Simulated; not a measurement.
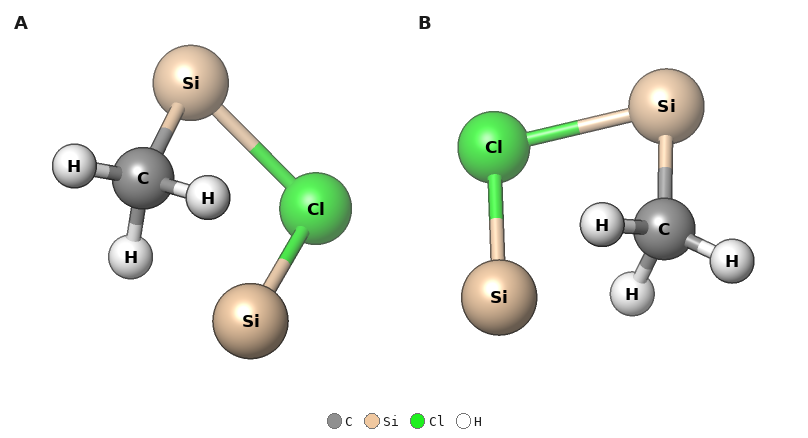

Atoms fade into the background with distance from the viewer. The computed structure is the end point of a PBE-D4/def2-SVP optimisation. No frequency run is at hand to confirm it as a minimum.

> Are A and B the same structure? If not, how do they differ?

Yes. They are the same structure, CH3ClSi2, seen from two directions. With point group Cs it is achiral, so its mirror image would be the same too.

Time and hardware: the calculation behind this (7 atoms in its input) took 40 s (wall time) on 2 threads of AMD EPYC 7B13. The host was shared with other jobs. The program was a development build.
